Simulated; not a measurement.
# CsRe: from a guess to a relaxed structure, part 2 of 3

Where does this trial cell of CsRe go when cell and atoms are let free?

DFT PBE, scalar-relativistic, plane waves, PAW. The steps go on from the part before.

## (4) Final relaxation

Contents of input.yaml:

```yaml
crystal:
  lattice:
    - [0.0, 4.46765331, 4.46765331]
    - [4.46765331, 0.0, 4.46765331]
    - [4.46765331, 4.46765331, 0.0]
  atoms:
    - { symbol: Cs, position: [0.75, 0.75, 0.75] }
    - { symbol: Re, position: [0.0, 0.0, 0.0], spin: 4.21 }
basis:
  ecutwfc: 420
kpoints:
  mp_grid: { grid: [12, 12, 12] }
hamiltonian:
  xc: pbe
scf:
  occupations: { method: gaussian, width: 0.1 }
output:
  forces: true
  stress: true
  eigenvalues: true
  populations: true
magnetization:
  spin_polarized: true
relax:
  adjacent_minimum: "off"
  f_tol: 0.01
  max_steps: 80
  cell: { stress_tol: 0.05 }
```

Run with:

```console
$ dft run input.yaml --threads 1 --pin off --max-ram 2048MiB --backend cpu --events-out ev --progress --plain --runs-dir out
```

The program printed:

```text
Warning: RAYON_NUM_THREADS=1 ignored (pool sized by the plan → 1); use --threads N
Engine: dft, aarch64-unknown-linux-gnu
Pseudopotentials: kind: paw
Pseudopotential: Cs, paw, valence charge 9, recommended cutoff 420 eV (normal), Cs.paw
Pseudopotential: Re, paw, valence charge 15, recommended cutoff 420 eV (normal), Re.paw
Functional definition: PBE
  parameter kappa = 0.804
  parameter beta = 0.06672455060314922
  exchange = pbe_x(kappa = kappa, mu = beta*pi^2/3)
  correlation = pbe_c(beta = beta)
Crystal: 2 atoms, lattice volume = 178.348 Å³
Basis set: ecut = 420 eV, 3479 PW (Γ), exchange–correlation on 90×90×90 points (8 copies of the dense FFT grid, shifted against one another)
Bands: 19, of which v1, the nominal top of the filled ones, is band 12 counted from 1 (11 counted from 0)
Symmetry: 24 space group operations
Space group: F-43m (ITA 216), of the structure as read, at distance tolerance 5.6e-5 Å
Magnetic group: BNS 216.74 (UNI 1576), of the structure as read, at distance tolerance 5.6e-5 Å
k-points: 72 of 1728 (time reversal used)
Non-local potential: Cs, projectors of the file, l = 0: 3, l = 1: 2, l = 2: 2, l = 3: 2
Non-local potential: Re, projectors of the file, l = 0: 3, l = 1: 2, l = 2: 2, l = 3: 1
PAW form: soft (Blöchl's): semilocal exchange-correlation on the pseudo side does not see the compensation charge
PAW one-centre angular grid: Cs, 194 points (default); XC on 64 Gauss nodes
PAW one-centre angular grid: Re, 590 points (default); XC on 64 Gauss nodes
Initial density: superposition of atomic densities (chi_scale 0.1, normalization cell, long waves kept (reshape's long-wave potential 0.00 eV rms))
Starting moments: Σ|m| = 4.21 μB on 1 of 2 sites
Initial wavefunctions: pseudopotential atomic-orbital guess
Functional: x = pbe(κ = 0.804, μ = 0.2195149727645171), c = pbe(β = 0.06672455060314922)
SCF iter   1: F=—  HF=-16532.232324 eV  |F-HF|=—  |Δ(HF+E_count)|=         —  Δρ=9.68e-3 (↑9.68e-3 ↓6.97e-3)  dr2=1.07e0  dr2_m=1.81e-2  M=4.534 μB ∫|m|=4.551 μB  β_m=0.30  ethr=3.10e-3  ⟨swp⟩=6.1  Hψ=14673  notcnv=0
Mixer restart at iter 1: flushing history
preconditioner: auto → none  [metal: Δε(μ)=0.010 eV  Ē_g=7.267 eV  σ=0.100 eV  W_gap=0.06  n_scr=14 (ndim 8)  ℏωp=10.4 eV  f_vac=0.206  D(μ)=8.74/eV (n_scr^D=64)  sad-step TF]
SCF iter   2: F=—  HF=-16532.016048 eV  |F-HF|=—  |Δ(HF+E_count)|=   2.16e-1  Δρ=5.56e-3 (↑5.56e-3 ↓4.06e-3)  dr2=4.14e-1  dr2_m=6.41e-3  M=4.381 μB ∫|m|=4.431 μB  β_m=0.50  ethr=3.10e-3  ⟨swp⟩=1.5  Hψ=4261  notcnv=0  defer=24
SCF iter   3: F=—  HF=-16531.924978 eV  |F-HF|=—  |Δ(HF+E_count)|=   9.11e-2  Δρ=2.74e-3 (↑1.25e-3 ↓2.74e-3)  dr2=3.53e-2  dr2_m=3.15e-3  M=4.076 μB ∫|m|=4.242 μB  β_m=0.63  ethr=1.72e-3  ⟨swp⟩=3.0  Hψ=5136  notcnv=0  defer=64
SCF iter   4: F=—  HF=-16531.997915 eV  |F-HF|=—  |Δ(HF+E_count)|=         —  Δρ=2.71e-3 (↑8.02e-4 ↓2.71e-3)  dr2=1.24e-2  dr2_m=4.18e-3  M=4.010 μB ∫|m|=4.177 μB  β_m=0.63  ethr=1.47e-4  ⟨swp⟩=2.2  Hψ=4928  notcnv=0  defer=66
Mixer restart at iter 4: flushing history
SCF iter   5: F=—  HF=-16532.016611 eV  |F-HF|=—  |Δ(HF+E_count)|=   1.87e-2  Δρ=2.60e-3 (↑1.27e-3 ↓2.60e-3)  dr2=5.67e-3  dr2_m=4.09e-3  M=4.010 μB ∫|m|=4.164 μB  β_m=0.77  ethr=5.16e-5  ⟨swp⟩=2.2  Hψ=4221  notcnv=0  defer=69
SCF iter   6: F=—  HF=-16532.027394 eV  |F-HF|=—  |Δ(HF+E_count)|=   1.08e-2  Δρ=3.39e-3 (↑3.86e-4 ↓3.39e-3)  dr2=1.32e-2  dr2_m=5.11e-3  M=4.003 μB ∫|m|=4.132 μB  β_m=0.66  ethr=2.36e-5  ⟨swp⟩=2.0  Hψ=4854  notcnv=0  defer=69
SCF iter   7: F=—  HF=-16532.042191 eV  |F-HF|=—  |Δ(HF+E_count)|=   1.48e-2  Δρ=1.75e-3 (↑3.70e-4 ↓1.75e-3)  dr2=1.63e-3  dr2_m=1.74e-3  M=4.002 μB ∫|m|=4.119 μB  β_m=0.48  ethr=2.36e-5  ⟨swp⟩=2.0  Hψ=5074  notcnv=0  defer=72
SCF iter   8: F=—  HF=-16532.046468 eV  |F-HF|=—  |Δ(HF+E_count)|=   4.28e-3  Δρ=4.75e-4 (↑3.37e-4 ↓4.75e-4)  dr2=4.26e-4  dr2_m=9.42e-5  M=4.001 μB ∫|m|=4.114 μB  β_m=0.73  ethr=6.81e-6  ⟨swp⟩=2.4  Hψ=5550  notcnv=0  defer=74
SCF iter   9: F=—  HF=-16532.046273 eV  |F-HF|=—  |Δ(HF+E_count)|=   1.95e-4  Δρ=4.78e-4 (↑8.62e-5 ↓4.78e-4)  dr2=1.83e-4  dr2_m=8.08e-5  M=4.000 μB ∫|m|=4.111 μB  β_m=0.87  ethr=1.78e-6  ⟨swp⟩=1.7  Hψ=2927  notcnv=0  defer=74
SCF iter  10: F=—  HF=-16532.046363 eV  |F-HF|=—  |Δ(HF+E_count)|=   9.07e-5  Δρ=2.05e-4 (↑2.76e-5 ↓2.05e-4)  dr2=2.73e-5  dr2_m=1.97e-5  M=4.001 μB ∫|m|=4.111 μB  β_m=0.83  ethr=7.63e-7  ⟨swp⟩=2.0  Hψ=4494  notcnv=0  defer=74
SCF iter  11: F=—  HF=-16532.046404 eV  |F-HF|=—  |Δ(HF+E_count)|=   4.12e-5  Δρ=9.68e-6 (↑8.48e-6 ↓9.68e-6)  dr2=1.95e-7  dr2_m=7.76e-8  M=4.001 μB ∫|m|=4.110 μB  β_m=0.85  ethr=1.14e-7  ⟨swp⟩=2.0  Hψ=4431  notcnv=0  defer=74
SCF iter  12: F=—  HF=-16532.046404 eV  |F-HF|=—  |Δ(HF+E_count)|=   3.83e-8  Δρ=1.84e-5 (↑2.87e-6 ↓1.84e-5)  dr2=2.61e-7  dr2_m=1.29e-7  M=4.001 μB ∫|m|=4.110 μB  β_m=0.85  ethr=8.11e-10  ⟨swp⟩=2.1  Hψ=4604  notcnv=0  defer=74
SCF iter  13: F=—  HF=-16532.046405 eV  |F-HF|=—  |Δ(HF+E_count)|=   2.05e-7  Δρ=1.09e-5 (↑9.23e-7 ↓1.09e-5)  dr2=8.69e-8  dr2_m=4.62e-8  M=4.001 μB ∫|m|=4.110 μB  β_m=0.93  ethr=8.11e-10  ⟨swp⟩=1.6  Hψ=2986  notcnv=0  defer=74
SCF iter  14: F=-16532.046405 eV  HF=-16532.046405 eV  |F-HF|=3.07e-9  |Δ(HF+E_count)|=   9.51e-8  Δρ=1.71e-6 (↑1.31e-7 ↓1.71e-6)  dr2=1.72e-9  dr2_m=1.33e-9  M=4.001 μB ∫|m|=4.110 μB  ethr=3.62e-10  ⟨swp⟩=6.0  Hψ=12035  notcnv=0
SCF 1 converged in 14 iterations: F = -16532.046405 eV  dr2 = 1.72e-9
relax step   1: F+E_penalty+E_count = -16532.04640477 eV  Δ(F+E_penalty+E_count) = +0.000e0 eV  max|allowed force component| = 5.782e-17 eV/Å  Δτ_max = 0.0000 Å  P = -0.416 GPa  Ω = 178.348 Å³  (14 SCF iters, dr2 threshold 1.00e-7 eV, accepted)
Crystal: 2 atoms, lattice volume = 174.740 Å³
Initial density: handed on by an earlier stage of this run
Starting moments: Σ|m| = 4.21 μB on 1 of 2 sites; this step starts from the density that it was given
Initial wavefunctions: those handed on with the density
iter 1 solved again at ethr=1.13e-6 eV; its pass at ethr=3.10e-3 eV (dr2=2.72e-4 eV) is discarded
SCF iter   1: F=—  HF=-16532.055034 eV  |F-HF|=—  |Δ(HF+E_count)|=         —  Δρ=7.23e-4 (↑7.23e-4 ↓5.50e-4)  dr2=2.44e-4  dr2_m=6.32e-4  M=4.000 μB ∫|m|=4.110 μB  β_m=0.65  ethr=1.13e-6  ⟨swp⟩=2.3  Hψ=17593  notcnv=0
preconditioner: auto → none  [metal: Δε(μ)=0.000 eV  Ē_g=7.101 eV  σ=0.100 eV  W_gap=0.00  n_scr=14 (ndim 8)  ℏωp=10.5 eV  f_vac=0.321  D(μ)=6.84/eV (n_scr^D=58)]
SCF iter   2: F=—  HF=-16532.055450 eV  |F-HF|=—  |Δ(HF+E_count)|=   4.16e-4  Δρ=2.52e-4 (↑1.88e-4 ↓2.52e-4)  dr2=5.97e-5  dr2_m=7.11e-5  M=4.000 μB ∫|m|=4.110 μB  β_m=0.54  ethr=1.01e-6  ⟨swp⟩=2.3  Hψ=4336  notcnv=0
SCF iter   3: F=—  HF=-16532.055510 eV  |F-HF|=—  |Δ(HF+E_count)|=   6.03e-5  Δρ=1.50e-4 (↑1.50e-4 ↓1.06e-4)  dr2=7.40e-6  dr2_m=2.55e-5  M=4.000 μB ∫|m|=4.109 μB  β_m=0.61  ethr=2.49e-7  ⟨swp⟩=2.5  Hψ=4216  notcnv=0
SCF iter   4: F=—  HF=-16532.055530 eV  |F-HF|=—  |Δ(HF+E_count)|=   1.98e-5  Δρ=1.61e-5 (↑8.38e-6 ↓1.61e-5)  dr2=2.34e-7  dr2_m=1.76e-7  M=4.000 μB ∫|m|=4.109 μB  β_m=0.69  ethr=3.08e-8  ⟨swp⟩=2.0  Hψ=4499  notcnv=0
SCF iter   5: F=-16532.055530 eV  HF=-16532.055530 eV  |F-HF|=4.06e-8  |Δ(HF+E_count)|=   1.56e-7  Δρ=3.78e-6 (↑3.54e-6 ↓3.78e-6)  dr2=4.08e-8  dr2_m=1.44e-8  M=4.000 μB ∫|m|=4.109 μB  ethr=8.33e-10  ⟨swp⟩=3.3  Hψ=11174  notcnv=0
SCF 2 converged in 5 iterations: F = -16532.055530 eV  dr2 = 4.08e-8
relax step   2: F+E_penalty+E_count = -16532.05553030 eV  Δ(F+E_penalty+E_count) = -9.126e-3 eV  max|allowed force component| = 2.544e-17 eV/Å  Δτ_max = 0.0000 Å  P = -0.372 GPa  Ω = 174.740 Å³  energy of the carried Pulay correction = +2.376e-4 eV  (5 SCF iters, dr2 threshold 2.00e-7 eV, accepted)
Crystal: 2 atoms, lattice volume = 150.252 Å³
Basis set: ecut = 420 eV, 2891 PW (Γ), exchange–correlation on 90×90×90 points (8 copies of the dense FFT grid, shifted against one another)
iter 1 solved again at ethr=7.04e-5 eV; its pass at ethr=3.10e-3 eV (dr2=1.69e-2 eV) is discarded
SCF iter   1: F=—  HF=-16532.064847 eV  |F-HF|=—  |Δ(HF+E_count)|=         —  Δρ=5.72e-3 (↑5.72e-3 ↓4.14e-3)  dr2=1.68e-2  dr2_m=3.19e-2  M=4.000 μB ∫|m|=4.108 μB  β_m=0.30  ethr=7.04e-5  ⟨swp⟩=1.0  Hψ=18488  notcnv=0
preconditioner: auto → none  [metal: Δε(μ)=0.011 eV  Ē_g=7.202 eV  σ=0.100 eV  W_gap=0.06  n_scr=14 (ndim 8)  ℏωp=11.3 eV  f_vac=0.265  D(μ)=6.15/eV (n_scr^D=58)]
SCF iter   2: F=—  HF=-16532.071711 eV  |F-HF|=—  |Δ(HF+E_count)|=   6.86e-3  Δρ=3.46e-3 (↑3.46e-3 ↓3.19e-3)  dr2=1.72e-3  dr2_m=1.49e-2  M=4.000 μB ∫|m|=4.104 μB  β_m=0.46  ethr=7.01e-5  ⟨swp⟩=2.0  Hψ=3588  notcnv=0
SCF iter   3: F=—  HF=-16532.080041 eV  |F-HF|=—  |Δ(HF+E_count)|=   8.33e-3  Δρ=1.75e-3 (↑1.75e-3 ↓1.21e-3)  dr2=1.08e-3  dr2_m=2.93e-3  M=4.000 μB ∫|m|=4.103 μB  β_m=0.50  ethr=7.19e-6  ⟨swp⟩=2.0  Hψ=4439  notcnv=0
SCF iter   4: F=—  HF=-16532.081969 eV  |F-HF|=—  |Δ(HF+E_count)|=   1.93e-3  Δρ=3.00e-4 (↑9.50e-5 ↓3.00e-4)  dr2=4.59e-5  dr2_m=4.03e-5  M=4.000 μB ∫|m|=4.100 μB  β_m=0.71  ethr=4.49e-6  ⟨swp⟩=2.0  Hψ=4504  notcnv=0
SCF iter   5: F=—  HF=-16532.082018 eV  |F-HF|=—  |Δ(HF+E_count)|=   4.91e-5  Δρ=8.71e-5 (↑2.67e-5 ↓8.71e-5)  dr2=4.37e-6  dr2_m=3.97e-6  M=4.000 μB ∫|m|=4.100 μB  β_m=0.77  ethr=1.91e-7  ⟨swp⟩=2.0  Hψ=4411  notcnv=0
SCF iter   6: F=—  HF=-16532.082028 eV  |F-HF|=—  |Δ(HF+E_count)|=   1.02e-5  Δρ=1.75e-5 (↑8.09e-6 ↓1.75e-5)  dr2=3.08e-7  dr2_m=1.98e-7  M=4.000 μB ∫|m|=4.100 μB  β_m=0.89  ethr=1.82e-8  ⟨swp⟩=2.0  Hψ=4572  notcnv=0
SCF iter   7: F=—  HF=-16532.082029 eV  |F-HF|=—  |Δ(HF+E_count)|=   6.32e-7  Δρ=1.09e-6 (↑1.09e-6 ↓1.09e-6)  dr2=2.89e-9  dr2_m=6.79e-10  M=4.000 μB ∫|m|=4.099 μB  β_m=0.85  ethr=1.28e-9  ⟨swp⟩=2.1  Hψ=4443  notcnv=0
SCF iter   8: F=-16532.082029 eV  HF=-16532.082029 eV  |F-HF|=2.36e-10  |Δ(HF+E_count)|=   2.37e-9  Δρ=2.97e-7 (↑1.98e-7 ↓2.97e-7)  dr2=4.21e-11  dr2_m=7.47e-11  M=4.000 μB ∫|m|=4.099 μB  ethr=1.20e-11  ⟨swp⟩=1.6  Hψ=8708  notcnv=0
the search or the solves at the SCF's close seem to have found levels that the self-consistency loop had missed (the run counts 2). By its estimate they hold under 1e-12 electrons; where the run keeps them, the occupations were computed again with them
SCF 3 converged in 8 iterations: F = -16532.082029 eV  dr2 = 4.21e-11
relax step   3: F+E_penalty+E_count = -16532.08202884 eV  Δ(F+E_penalty+E_count) = -2.650e-2 eV  max|allowed force component| = 7.401e-17 eV/Å  Δτ_max = 0.0000 Å  P = +0.112 GPa  Ω = 150.252 Å³  energy of the carried Pulay correction = +1.988e-3 eV  (8 SCF iters, dr2 threshold 2.00e-7 eV, accepted)
[... 12 lines left out ...]
relax step   4: F+E_penalty+E_count = -16532.08302190 eV  Δ(F+E_penalty+E_count) = -9.931e-4 eV  max|allowed force component| = 6.939e-17 eV/Å  Δτ_max = 0.0000 Å  P = -0.021 GPa  Ω = 155.270 Å³  energy of the carried Pulay correction = +1.608e-3 eV  (7 SCF iters, dr2 threshold 3.12e-8 eV, accepted)
Initial wavefunctions: pseudopotential atomic-orbital guess (no wavefunctions were taken with the density)
iter 1 solved again at ethr=4.56e-7 eV; its pass at ethr=3.10e-3 eV (dr2=1.09e-4 eV) is discarded
SCF iter   1: F=—  HF=-16532.081348 eV  |F-HF|=—  |Δ(HF+E_count)|=         —  Δρ=8.95e-5 (↑8.95e-5 ↓8.48e-5)  dr2=7.04e-6  dr2_m=4.56e-7  M=4.000 μB ∫|m|=4.101 μB  β_m=0.65  ethr=4.56e-7  ⟨swp⟩=3.1  Hψ=21879  notcnv=0
preconditioner: auto → none  [metal: Δε(μ)=0.001 eV  Ē_g=7.157 eV  σ=0.100 eV  W_gap=0.01  n_scr=14 (ndim 8)  ℏωp=11.2 eV  f_vac=0.288  D(μ)=6.14/eV (n_scr^D=58)]
SCF iter   2: F=—  HF=-16532.081410 eV  |F-HF|=—  |Δ(HF+E_count)|=   6.20e-5  Δρ=3.34e-5 (↑3.34e-5 ↓2.75e-5)  dr2=1.98e-6  dr2_m=1.06e-7  M=4.000 μB ∫|m|=4.101 μB  β_m=0.49  ethr=2.93e-8  ⟨swp⟩=2.0  Hψ=4499  notcnv=0
SCF iter   3: F=—  HF=-16532.081412 eV  |F-HF|=—  |Δ(HF+E_count)|=   1.66e-6  Δρ=1.62e-5 (↑1.62e-5 ↓1.58e-5)  dr2=1.76e-7  dr2_m=2.83e-8  M=4.000 μB ∫|m|=4.101 μB  β_m=0.56  ethr=8.24e-9  ⟨swp⟩=2.0  Hψ=3394  notcnv=0
SCF iter   4: F=—  HF=-16532.081412 eV  |F-HF|=—  |Δ(HF+E_count)|=   2.33e-7  Δρ=6.98e-6 (↑6.96e-6 ↓6.98e-6)  dr2=3.30e-8  dr2_m=7.89e-9  M=4.000 μB ∫|m|=4.101 μB  β_m=0.78  ethr=7.33e-10  ⟨swp⟩=2.0  Hψ=4465  notcnv=0
SCF iter   5: F=—  HF=-16532.081412 eV  |F-HF|=—  |Δ(HF+E_count)|=   5.40e-8  Δρ=1.74e-6 (↑1.70e-6 ↓1.74e-6)  dr2=2.02e-9  dr2_m=5.55e-10  M=4.000 μB ∫|m|=4.101 μB  β_m=0.89  ethr=1.37e-10  ⟨swp⟩=2.0  Hψ=4497  notcnv=0
SCF iter   6: F=—  HF=-16532.081412 eV  |F-HF|=—  |Δ(HF+E_count)|=   3.49e-9  Δρ=2.12e-7 (↑2.10e-7 ↓2.12e-7)  dr2=3.96e-11  dr2_m=1.13e-11  M=4.000 μB ∫|m|=4.101 μB  β_m=0.80  ethr=8.43e-12  ⟨swp⟩=2.0  Hψ=4539  notcnv=0
SCF iter   7: F=—  HF=-16532.081412 eV  |F-HF|=—  |Δ(HF+E_count)|=  2.55e-11  Δρ=1.70e-8 (↑1.30e-8 ↓1.70e-8)  dr2=7.08e-13  dr2_m=1.63e-13  M=4.000 μB ∫|m|=4.101 μB  β_m=0.86  ethr=1.00e-12  ⟨swp⟩=2.3  Hψ=3701  notcnv=0
SCF iter   8: F=-16532.081412 eV  HF=-16532.081412 eV  |F-HF|=3.64e-12  |Δ(HF+E_count)|=  7.28e-12  Δρ=9.37e-9 (↑4.34e-9 ↓9.37e-9)  dr2=7.47e-13  dr2_m=1.62e-14  M=4.000 μB ∫|m|=4.101 μB  ethr=1.00e-12  ⟨swp⟩=4.0  Hψ=9410  notcnv=0
SCF 5 converged in 8 iterations: F = -16532.081412 eV  dr2 = 7.47e-13
relax step   5: F+E_penalty+E_count = -16532.08141215 eV  Δ(F+E_penalty+E_count) = +1.610e-3 eV  max|allowed force component| = 6.708e-17 eV/Å  Δτ_max = 0.0000 Å  P = -0.022 GPa  Ω = 155.270 Å³  stress off target by 2.23e-2 GPa  SCF on the basis re-selected at this cell (its energy is not comparable with the rows above)  (8 SCF iters)
basis re-selected at this cell: Δ(F+E_penalty+E_count) = +1.610e-3 eV, ΔP = -0.002 GPa vs the last step (what re-selecting the basis moved, of the pressure what is left beyond the Pulay correction that the steps carried, after the strain that the cell walked since its last selection, with what the two solves' SCF thresholds leave and, on support functions, any second-order correction that the steps lacked; it is no measure of the basis error at this ecutwfc). This SCF's stress stands 2.23e-2 GPa from its target on what of the cell is left free (relax.cell.stress_tol is 5.00e-2 GPa) and its largest allowed force component is 6.71e-17 eV/Å (relax.f_tol is 1.00e-2 eV/Å): within both
SCF converged after 8 iterations
Magnetization: 4.0000 μB (14.0000 up, 10.0000 down)
Absolute magnetization: 4.1014 μB (∫|ρ↑−ρ↓|, with the PAW one-centre terms)
Spin contamination: 0.0490 ħ² per cell (⟨S²⟩ above its minimum at these occupations)
Per-site moments (μB) at R_I (Å): [(0.0231324347401618, 1.523960058859415), (3.696595886858282, 1.523960058859415)]
Free energy (F): -16532.081412 eV
Harris-Foulkes:  -16532.081412 eV  (|F-HF|=3.64e-12)
Internal energy: -16532.050761 eV  (E = F + TS)
E sigma→0 (E₀):  -16532.066086 eV
Entropy (-TS):   -0.030652 eV (-15.326 meV/atom)
Fermi energy:    3.050176 eV
--- Per-component energies (eV) ---
  E_band       = -454.981285
  E_kinetic    = 675.458100
  E_local      = -2629.969568  (includes V_loc(G=0)·N_el)
  E_nonlocal   = 89.232987
  E_hartree    = 999.518327
  E_xc         = -571.011759
  E_vxc        = -421.046273  (∫ρ·V_xc dr)
  E_paw        = -13728.647935  (= ΣΔE_a)
  E_vpaw       = -167.693152  (= ΣTr[D̂ρ^β])
  E_aug_tail   = -0.000080  (compensation charges beyond the density's cutoff)
  E_ewald      = -1366.630833
  E_smearing   = -0.030652  (= −TS)
  E_closure    = 0.000000  (closes the sum)
  Σ components = -16532.081412   (vs F -16532.081412, Δ=0.00e0)
--- Forces (eV/Å), atoms counted from 1 ---
  atom   1  Cs    -0.00000000     0.00000000     0.00000000
  atom   2  Re     0.00000000    -0.00000000    -0.00000000
  max |Σ_I F_I| component: 1.39e-17 eV/Å
--- Stress (GPa, compression-positive) ---
       -0.022252       0.000000       0.000000
        0.000000      -0.022252      -0.000000
        0.000000      -0.000000      -0.022252
  P = ⅓ Tr σ = -0.0223 GPa (-0.223 kbar)
--- Band table (eV; the first three rows and the last of 144) ---
  k-point 0 ↑: bands = ["-77.4128", "-39.5588", "-39.5588", "-39.5588", "-19.9455", "-6.8007", "-6.8007", "-6.8007", "-0.4980", "1.1959", "1.1959", "1.1959", "1.3202", "1.3202", "4.6214", "4.6214", "4.6214", "6.0401", "7.3885"]
  k-point 1 ↑: bands = ["-77.4128", "-39.5588", "-39.5588", "-39.5588", "-19.9454", "-6.8056", "-6.8010", "-6.8010", "-0.4603", "1.1874", "1.1887", "1.1887", "1.3270", "1.3270", "4.4391", "4.6398", "4.6398", "6.2920", "7.3233"]
  k-point 2 ↑: bands = ["-77.4128", "-39.5588", "-39.5588", "-39.5588", "-19.9450", "-6.8190", "-6.8019", "-6.8019", "-0.3549", "1.1637", "1.1744", "1.1744", "1.3400", "1.3400", "4.1054", "4.6885", "4.6885", "6.7849", "7.2058"]
  k-point 71 ↓: bands = ["-75.9137", "-37.5732", "-37.5732", "-37.5732", "-19.9344", "-6.8398", "-6.8195", "-6.8041", "1.7054", "2.9170", "3.1819", "3.1891", "3.4824", "3.6411", "4.5922", "4.6341", "5.4257", "6.5372", "7.5684"]
--- Relaxed structure (4 steps of the walk, 4 accepted, 1 SCFs on fresh bases) ---
  F+E_penalty+E_count = -16532.08141215 eV   max|allowed force component| = 6.708e-17 eV/Å   (the final SCF, on the basis selected at the relaxed cell)
  cell:  # Å, volume = 155.2698 Å³
    - [-6.318261320790532e-33, 4.2659818192325885, 4.2659818192325885]
    - [4.2659818192325885, -3.1718690904775054e-33, 4.2659818192325885]
    - [4.2659818192325885, 4.2659818192325885, -2.253428281548075e-32]
  atoms:
    - { symbol: Cs, position: [0.7499999999999999, 0.7499999999999999, 0.7499999999999999] }
    - { symbol: Re, position: [7.005100759775062e-34, -1.138777918383946e-33, -1.5914151982463346e-33] }
--- Löwdin populations: 2 sites ---
  site symbol       q [e]    m [muB]
     0     Cs      8.3634    -0.0602
     1     Re     15.4731     4.0979
  spilling = 0.006809 (of n_electrons = 24.000000)
```

Run time: 3.6 min. Hardware: 1 thread of Arm Neoverse V2, shared host; peak memory 0.71 GiB.

The steps of the relaxation:

```csv
step,energy from step 1 (eV/cell),largest force component (eV/Å),pressure (GPa),volume (Å³)
1,0.0000,0.0000,-0.42,178.35
2,-0.0091,0.0000,-0.37,174.74
3,-0.0356,0.0000,0.11,150.25
4,-0.0366,0.0000,-0.02,155.27
5,-0.0350,0.0000,-0.02,155.27
```

Step 1 is the start. Step 5 repeats the geometry before it on a plane-wave basis chosen anew for that cell, so its energy need not be comparable with the rows above.

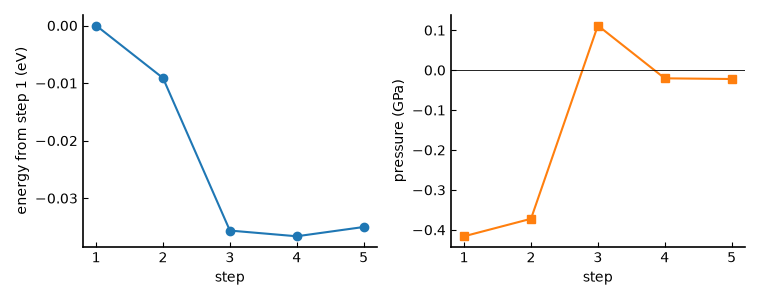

Energy and pressure along the relaxation.

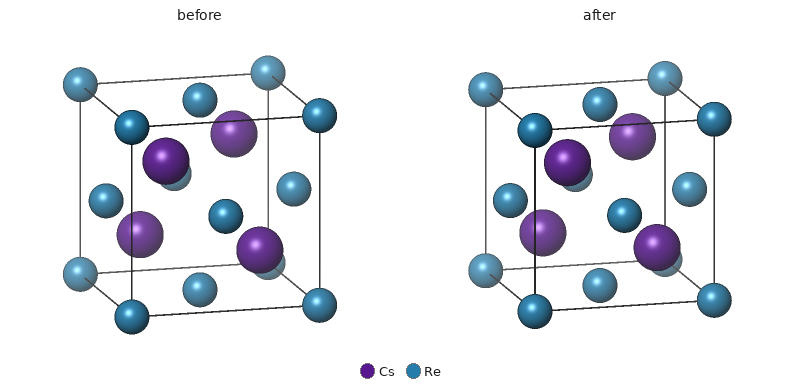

Before and after, at one scale.

Lengths and angles in the start's conventional setting:

|  | before | after | change |
| --- | --- | --- | --- |
| a (Å) | 8.935 | 8.532 | -4.5 % |
| b (Å) | 8.935 | 8.532 | -4.5 % |
| c (Å) | 8.935 | 8.532 | -4.5 % |
| volume (Å³/atom) | 89.17 | 77.63 | -12.9 % |
| shortest distance (Å) | 3.869 | 3.694 | -4.5 % |
| space group (0.01 Å) | F-43m | F-43m | same |

The run keeps the 24 symmetry operations of the start, so it could not have lowered the symmetry.

By site:

```tsv
atom	moment in the atom's sphere (μB)	Löwdin electrons
Cs1	0.02	8.36
Re2	3.70	15.47
```

The Löwdin counts miss 0.16 of the 24 electrons, which the atomic orbitals do not span, so they are no charges.

[end of part 2 of 3]
